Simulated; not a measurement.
# BaCuAgS2 (built on the sites of a database entry of BaAg2S2): following an unstable mode, part 2 of 3

Wanted: the energy along a soft mode of BaCuAgS2 (built on the sites of a database entry of BaAg2S2) and the structure at the end.

DFT PBEsol, scalar-relativistic, plane waves, PAW.

So far. Step 4 (The mode frozen in, largest atomic shift 0.22 Å): The run ends at a pressure of 0.59 GPa, with forces up to 0.10 eV/Å. Step 5 (Energy along the mode, all amplitudes (two of the runs …): The lowest of the steps tried is at 0.22 Å, 1.71 meV/atom below the parent; the bottom of the well need not coincide with a step.

The structure was built from a prototype and need not be the compound's stable phase.

**6. Relaxation from the frozen mode**

Starting from the lowest point found, all atoms and the cell are let go, so that strain and other modes of the same symmetry can join in.

The input, input.yaml:

```yaml
crystal:
  lattice:
    - [4.1732837982, 2.7775e-06, 0.0]
    - [-2.0866443044, 3.6141683977, 0.0]
    - [0.0, 0.0, 7.039473166]
  atoms:
    - { symbol: Ba, position: [-0.0096148822, 0.0096148822, 0.0010025485] }
    - { symbol: Ag, position: [0.3340117651, 0.6659882349, 0.6270319619] }
    - { symbol: Cu, position: [0.6971024255, 0.3028975745, 0.3774962141] }
    - { symbol: S, position: [0.3180650282, 0.6819349718, 0.2695753171] }
    - { symbol: S, position: [0.6605104859, 0.3394895141, 0.7248939584] }
kpoints:
  mp_grid: { grid: [6, 6, 4] }
hamiltonian:
  xc: pbesol
scf:
  occupations: { method: fixed }
output:
  forces: true
  stress: true
  eigenvalues: true
relax:
  adjacent_minimum: "off"
  f_tol: 0.002
  max_steps: 120
  cell: { stress_tol: 0.03 }
```

The run is started by

```
$ dft run input.yaml --threads 8 --pin off --max-ram 14336MiB --backend cpu --events-out ev --progress --plain --runs-dir out
```

Numbers of over 12 decimals in the logs are rounded to 6 here.

Output:

```text
[...]
Crystal: 5 atoms, lattice volume = 106.176 Å³
Basis set: ecut = 420 eV, 2045 PW (Γ), exchange–correlation on 60×60×96 points (8 copies of the dense FFT grid, shifted against one another)
Bands: 36, of which v1, the nominal top of the filled ones, is band 30 counted from 1 (29 counted from 0)
Symmetry: 2 space group operations
[...]
k-points: 47 of 144 (time reversal used)
[...]
SCF iter   1: F=—  HF=-21747.791634 eV  |F-HF|=—  |Δ(HF+E_count)|=         —  Δρ=9.26e-3  dr2=8.78e-2  ethr=1.77e-3  ⟨swp⟩=4.3  Hψ=6521  notcnv=0  defer=147
[...]
SCF iter   9: F=-21747.768332 eV  HF=-21747.768332 eV  |F-HF|=1.48e-8  |Δ(HF+E_count)|=   6.74e-8  Δρ=6.02e-6  dr2=3.60e-8  ethr=1.67e-10  ⟨swp⟩=12.7  Hψ=9948  notcnv=0
SCF 1 converged in 9 iterations: F = -21747.768332 eV  dr2 = 3.60e-8
[...]
relax step   1: F+E_penalty+E_count = -21747.76833228 eV  Δ(F+E_penalty+E_count) = +0.000e0 eV  max|allowed force component| = 9.757e-2 eV/Å  Δτ_max = 0.0000 Å  P = +0.593 GPa  Ω = 106.176 Å³  (9 SCF iters, dr2 threshold 1.00e-7 eV, accepted)
Crystal: 5 atoms, lattice volume = 107.462 Å³
Basis set: ecut = 420 eV, 2095 PW (Γ), exchange–correlation on 60×60×96 points (8 copies of the dense FFT grid, shifted against one another)
[...]
iter 1 solved again at ethr=2.92e-5 eV; its pass at ethr=3.10e-3 eV (dr2=1.75e-2 eV) is discarded
[...]
SCF iter   8: F=-21747.799578 eV  HF=-21747.799578 eV  |F-HF|=1.35e-7  |Δ(HF+E_count)|=   8.15e-8  Δρ=1.34e-5  dr2=1.72e-7  ethr=8.33e-10  ⟨swp⟩=4.3  Hψ=6775  notcnv=0
SCF 2 converged in 8 iterations: F = -21747.799578 eV  dr2 = 1.72e-7
relax step   2: F+E_penalty+E_count = -21747.79957801 eV  Δ(F+E_penalty+E_count) = -3.125e-2 eV  max|allowed force component| = 2.525e-1 eV/Å  Δτ_max = 0.0269 Å  P = -0.086 GPa  Ω = 107.462 Å³  energy of the carried Pulay correction = -2.088e-4 eV  (8 SCF iters, dr2 threshold 5.00e-7 eV, accepted)
Crystal: 5 atoms, lattice volume = 107.824 Å³
Basis set: ecut = 420 eV, 2107 PW (Γ), exchange–correlation on 60×60×96 points (8 copies of the dense FFT grid, shifted against one another)
[...]
SCF iter   8: F=-21747.844101 eV  HF=-21747.844101 eV  |F-HF|=6.55e-8  |Δ(HF+E_count)|=   1.11e-7  Δρ=8.13e-6  dr2=6.68e-8  ethr=8.33e-10  ⟨swp⟩=4.1  Hψ=7420  notcnv=0
SCF 3 converged in 8 iterations: F = -21747.844101 eV  dr2 = 6.68e-8
relax step   3: F+E_penalty+E_count = -21747.84410138 eV  Δ(F+E_penalty+E_count) = -4.452e-2 eV  max|allowed force component| = 3.065e-1 eV/Å  Δτ_max = 0.0822 Å  P = +0.176 GPa  Ω = 107.824 Å³  energy of the carried Pulay correction = -2.672e-4 eV  (8 SCF iters, dr2 threshold 5.00e-7 eV, accepted)
[... from here on, the SCF cycles and remarks between the steps are left out ...]
relax step   4: F+E_penalty+E_count = -21747.92565531 eV  Δ(F+E_penalty+E_count) = -8.155e-2 eV  max|allowed force component| = 2.743e-1 eV/Å  Δτ_max = 0.1959 Å  P = +0.417 GPa  Ω = 108.859 Å³  energy of the carried Pulay correction = -4.328e-4 eV  (8 SCF iters, dr2 threshold 5.00e-7 eV, accepted)
relax step   5: F+E_penalty+E_count = -21747.97701091 eV  Δ(F+E_penalty+E_count) = -5.136e-2 eV  max|allowed force component| = 1.267e-1 eV/Å  Δτ_max = 0.1848 Å  P = -0.024 GPa  Ω = 109.647 Å³  energy of the carried Pulay correction = -5.580e-4 eV  (8 SCF iters, dr2 threshold 5.00e-7 eV, accepted)
relax step   6: F+E_penalty+E_count = -21747.98344858 eV  Δ(F+E_penalty+E_count) = -6.438e-3 eV  max|allowed force component| = 8.749e-2 eV/Å  Δτ_max = 0.0397 Å  P = -0.074 GPa  Ω = 110.206 Å³  energy of the carried Pulay correction = -6.461e-4 eV  (7 SCF iters, dr2 threshold 5.00e-7 eV, accepted)
relax step   7: F+E_penalty+E_count = -21747.98798019 eV  Δ(F+E_penalty+E_count) = -4.532e-3 eV  max|allowed force component| = 2.220e-2 eV/Å  Δτ_max = 0.0188 Å  P = +0.051 GPa  Ω = 109.895 Å³  energy of the carried Pulay correction = -5.971e-4 eV  (6 SCF iters, dr2 threshold 5.00e-7 eV, accepted)
relax step   8: F+E_penalty+E_count = -21747.98807930 eV  Δ(F+E_penalty+E_count) = -9.911e-5 eV  max|allowed force component| = 4.873e-3 eV/Å  Δτ_max = 0.0040 Å  P = -0.013 GPa  Ω = 109.955 Å³  energy of the carried Pulay correction = -6.065e-4 eV  (6 SCF iters, dr2 threshold 3.37e-8 eV, accepted)
relax step   9: F+E_penalty+E_count = -21747.98808886 eV  Δ(F+E_penalty+E_count) = -9.562e-6 eV  max|allowed force component| = 1.138e-3 eV/Å  Δτ_max = 0.0008 Å  P = +0.003 GPa  Ω = 109.927 Å³  energy of the carried Pulay correction = -6.021e-4 eV  (7 SCF iters, dr2 threshold 1.48e-9 eV, accepted)
relax step  10: F+E_penalty+E_count = -21747.98963592 eV  Δ(F+E_penalty+E_count) = -1.547e-3 eV  max|allowed force component| = 1.218e-3 eV/Å  Δτ_max = 0.0000 Å  P = +0.038 GPa  Ω = 109.927 Å³  stress off target by 9.54e-2 GPa  SCF on the basis re-selected at this cell (its energy is not comparable with the rows above)  (10 SCF iters)
relax step  11: F+E_penalty+E_count = -21747.98965946 eV  Δ(F+E_penalty+E_count) = -2.355e-5 eV  max|allowed force component| = 1.674e-3 eV/Å  Δτ_max = 0.0024 Å  P = -0.007 GPa  Ω = 110.025 Å³  energy of the carried Pulay correction = -1.267e-5 eV  (6 SCF iters, dr2 threshold 2.28e-8 eV, accepted)
[...]
SCF iter   1: F=—  HF=-21747.989681 eV  |F-HF|=—  |Δ(HF+E_count)|=         —  Δρ=5.24e-5  dr2=7.14e-8  ethr=4.52e-7  ⟨swp⟩=3.4  Hψ=10832  notcnv=0  defer=188
eigensolver tolerance schedule: the retry pair's looser diagonalisation over-reported the residual by 3800.73 of it (diagonalisation noise at 1.25 of the residual, at the tolerance the schedule requests for it); recorded, not acted on — ethr = c·dr2/N_el stays at c = 1.0e-1
[...]
SCF iter   2: F=—  HF=-21747.989668 eV  |F-HF|=—  |Δ(HF+E_count)|=   1.26e-5  Δρ=2.65e-5  dr2=1.89e-8  ethr=1.19e-10  ⟨swp⟩=3.9  Hψ=4206  notcnv=0  defer=142
[...]
SCF iter   7: F=-21747.989673 eV  HF=-21747.989673 eV  |F-HF|=0.00e0  |Δ(HF+E_count)|=  2.91e-11  Δρ=1.04e-7  dr2=1.10e-11  ethr=1.00e-12  ⟨swp⟩=12.9  Hψ=12419  notcnv=0
SCF 12 converged in 7 iterations: F = -21747.989673 eV  dr2 = 1.10e-11
relax step  12: F+E_penalty+E_count = -21747.98967284 eV  Δ(F+E_penalty+E_count) = -1.338e-5 eV  max|allowed force component| = 1.690e-3 eV/Å  Δτ_max = 0.0000 Å  P = -0.007 GPa  Ω = 110.025 Å³  stress off target by 9.71e-3 GPa  SCF on the basis re-selected at this cell (its energy is not comparable with the rows above)  (7 SCF iters)
[...]
SCF converged after 7 iterations
Free energy (F): -21747.989673 eV
[...]
Internal energy: -21747.989673 eV  (E = F + TS)
E sigma→0 (E₀):  -21747.989673 eV
Fermi energy:    9.608566 eV
[...]
--- Forces (eV/Å), atoms counted from 1 ---
  atom   1  Ba     0.00058101    -0.00033545     0.00168956
  atom   2  Ag     0.00108406    -0.00062588    -0.00013470
  atom   3  Cu    -0.00037657     0.00021741     0.00043800
  atom   4  S      0.00037050    -0.00021391    -0.00135090
  atom   5  S     -0.00165911     0.00095789    -0.00064236
  max |Σ_I F_I| component: 3.96e-7 eV/Å
--- Stress (GPa, compression-positive) ---
       -0.008624       0.001876       0.000124
        0.001876      -0.006458      -0.000072
        0.000124      -0.000072      -0.006570
  P = ⅓ Tr σ = -0.0072 GPa (-0.072 kbar)
--- Band table (eV; the first three rows and the last of 47) ---
  k-point 0: bands = [... 26 lower, 8.5428, 8.6203, 9.4586, 9.5172, 10.7425, 12.0813, 12.4934, 12.8617, ... 2 higher]
  k-point 1: bands = [... 26 lower, 8.6331, 8.8278, 9.1602, 9.3445, 11.2720, 12.1550, 12.4225, 12.9440, ... 2 higher]
  k-point 2: bands = [... 26 lower, 8.7947, 8.7977, 9.1058, 9.1525, 11.5282, 12.2189, 12.4960, 13.4458, ... 2 higher]
  k-point 46: bands = [... 26 lower, 7.9194, 8.0279, 9.3039, 9.6086, 11.3800, 12.6653, 13.1276, 13.8464, ... 2 higher]
--- Relaxed structure (10 steps of the walk, 10 accepted, 2 SCFs on fresh bases) ---
  F+E_penalty+E_count = -21747.98967284 eV   max|allowed force component| = 1.690e-3 eV/Å   (the final SCF, on the basis selected at the relaxed cell)
  cell:  # Å, volume = 110.0254 Å³
    - [4.410812, -0.199050, 0.142244]
    - [-2.377793, 3.720347, -0.142244]
    - [0.239936, -0.138527, 6.914066]
  atoms:
    - { symbol: Ba, position: [-0.028591, 0.028591, 0.00298384] }
    - { symbol: Ag, position: [0.382669, 0.617331, 0.595684] }
    - { symbol: Cu, position: [0.710144, 0.289856, 0.404879] }
    - { symbol: S, position: [0.267604, 0.732396, 0.262992] }
    - { symbol: S, position: [0.668249, 0.331751, 0.733461] }
```

Wall time 37 s (8 threads of Arm Neoverse V2, shared host); peak memory 0.62 GiB.

Step by step:

| step | energy less that of the first step (eV) | largest force component (eV/Å) | pressure (GPa) | volume (Å³) |
| --- | --- | --- | --- | --- |
| 1 | 0.0000 | 0.0976 | 0.59 | 106.18 |
| 2 | -0.0312 | 0.2525 | -0.09 | 107.46 |
| 3 | -0.0758 | 0.3065 | 0.18 | 107.82 |
| 4 | -0.1573 | 0.2743 | 0.42 | 108.86 |
| 5 | -0.2087 | 0.1267 | -0.02 | 109.65 |
| 6 | -0.2151 | 0.0875 | -0.07 | 110.21 |
| 7 | -0.2196 | 0.0222 | 0.05 | 109.90 |
| 8 | -0.2197 | 0.0049 | -0.01 | 109.95 |
| 9 | -0.2198 | 0.0011 | 0.00 | 109.93 |
| 10* | -0.2213 | 0.0012 | 0.04 | 109.93 |
| 11 | -0.2213 | 0.0017 | -0.01 | 110.03 |
| 12* | -0.2213 | 0.0017 | -0.01 | 110.03 |

Relaxation steps marked * repeat the geometry before them on a plane-wave basis chosen anew for their cell, so energy and pressure can jump there.

Forces are held to the 2 operations that the run works with; a distortion that breaks them can't arise in this run.

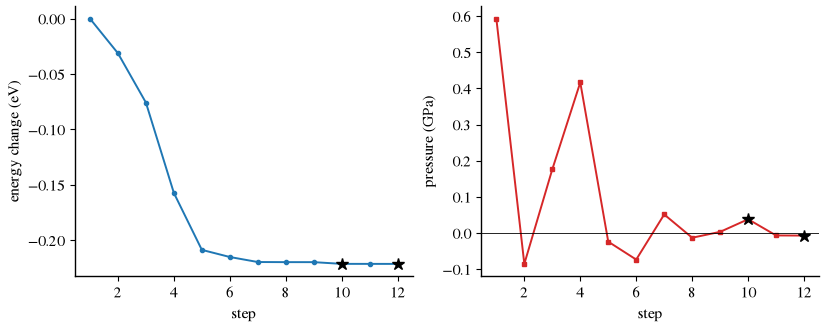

Energy and pressure along the relaxation. Stars mark steps on a basis chosen anew.

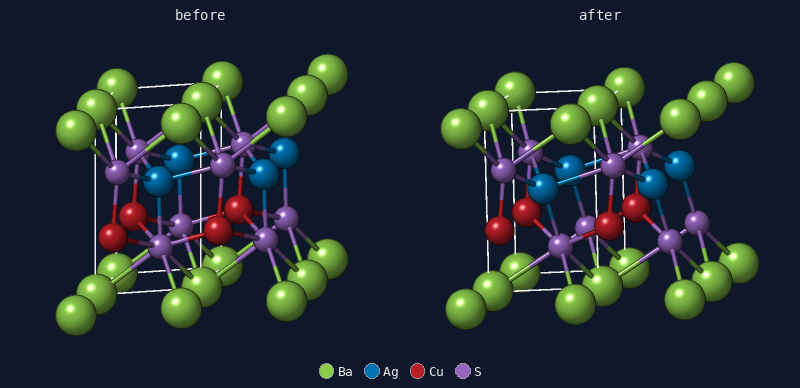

The structure before and after the relaxation, drawn at the same scale. Bonds to atoms that aren't drawn are left out.

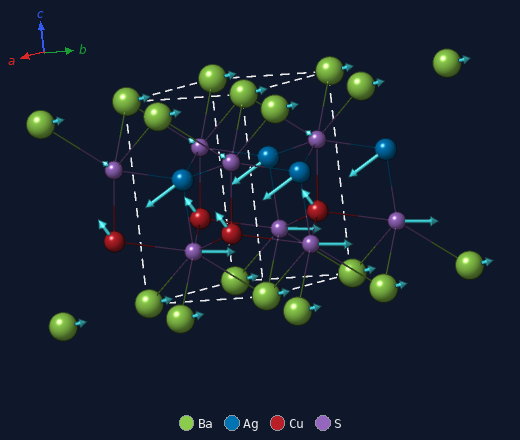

Displacements in the relaxation, exaggerated, measured against the changing cell; the longest in the cell stands for 0.42 Å. Bonds to atoms that aren't drawn are left out. 2×2×1 cells are drawn. Some periodic images of atoms are drawn too.

| cell as run | before | after | change |
| --- | --- | --- | --- |
| a (Å) | 4.173 | 4.418 | +5.9 % |
| b (Å) | 4.173 | 4.418 | +5.9 % |
| c (Å) | 7.039 | 6.920 | -1.7 % |
| α (°) | 90.00 | 93.88 | +4.3 % |
| β (°) | 90.00 | 86.12 | -4.3 % |
| γ (°) | 120.00 | 125.20 | +4.3 % |
| volume (Å³/atom) | 21.24 | 22.01 | +3.6 % |

The atoms that moved most (Å, as changes of fractional coordinates times the final cell):

| atom | dx | dy | dz | length |
| --- | --- | --- | --- | --- |
| Ag2 | 0.323 | -0.186 | -0.203 | 0.424 |
| S4 | -0.344 | 0.199 | -0.060 | 0.402 |
| Cu3 | 0.095 | -0.055 | 0.193 | 0.222 |
| Ba1 | -0.128 | 0.074 | 0.008 | 0.148 |
| S5 | 0.055 | -0.032 | 0.061 | 0.088 |

This step gave:

- pressure: -0.007217 GPa
- gap on the k-mesh: 1.134 eV
- volume per atom: 22.01 Å³

The distorted start has space group Cm; the relaxation ends in Cm.

**7. The new phase in its own primitive cell**

The relaxed structure is symmetrised, reduced to its primitive cell and relaxed tightly, as its phonons need.

input.yaml, the sections that differ from step 6:

```yaml
crystal:
  lattice:
    - [3.9219817957, -2.0330212258, 0.0]
    - [3.9219817957, 2.0330212258, 0.0]
    - [-0.5276339001, 0.0, 6.8994687225]
  atoms:
    - { symbol: Ba, position: [0.0285908072, 0.0285908072, 0.002983837] }
    - { symbol: Ag, position: [0.6173312667, 0.6173312667, 0.595684195] }
    - { symbol: Cu, position: [0.2898560276, 0.2898560276, 0.4048785287] }
    - { symbol: S, position: [0.7323956438, 0.7323956438, 0.2629924785] }
    - { symbol: S, position: [0.3317514322, 0.3317514322, 0.7334609607] }
relax:
  adjacent_minimum: "off"
  f_tol: 0.001
  max_steps: 60
  cell: { stress_tol: 0.01 }
# kpoints, hamiltonian, scf, output: as in step 6
```

Output:

```text
[...]
Crystal: 5 atoms, lattice volume = 110.025 Å³
Basis set: ecut = 420 eV, 2155 PW (Γ), exchange–correlation on 60×60×96 points (8 copies of the dense FFT grid, shifted against one another)
Bands: 36, of which v1, the nominal top of the filled ones, is band 30 counted from 1 (29 counted from 0)
Symmetry: 2 space group operations
[...]
k-points: 47 of 144 (time reversal used)
[...]
cell:  # Å, volume = 110.0137 Å³
    - [3.921979, -2.032923, 2.7901389127806867e-5]
    - [3.921979, 2.032923, 2.7901389127806867e-5]
    - [-0.527584, 0, 6.899067]
  atoms:
    - { symbol: Ba, position: [0.028568, 0.028568, 0.0030266] }
    - { symbol: Ag, position: [0.617322, 0.617322, 0.595673] }
    - { symbol: Cu, position: [0.289874, 0.289874, 0.404872] }
    - { symbol: S, position: [0.732377, 0.732377, 0.262966] }
    - { symbol: S, position: [0.331784, 0.331784, 0.733463] }
[key lines of the parts left out:]
SCF converged after 7 iterations
Free energy (F): -21747.989674 eV
Fermi energy:    9.610004 eV
P = ⅓ Tr σ = -0.0001 GPa (-0.001 kbar)
```

Wall time 12 s (8 threads); peak memory 0.62 GiB; 90 s of CPU time.

Little changed from the start: no atom moved by 0.005 Å and no cell edge by 0.1 %.

Numbers from this step:

```yaml
pressure: -5.16e-5 GPa
volume_per_atom: 22.00 Å³
direct_gap_on_mesh: 1.226 eV
```

The largest force component left is 0.47 meV/Å and the pressure is 0.000 GPa, within the tolerances set. The cell now holds 22.00 Å³/atom.

(Part 2 of 3 ends here.)

[Logs are printed without paths, hosts, clocks, repeated set-up lines and the standing remarks that a program may print on its own settings, such as how far it seeks lower states.]

[Hosts, paths, dates, database ids (printed as entryN), source tags and the programs' standing remarks are cut or masked in the printed files.]
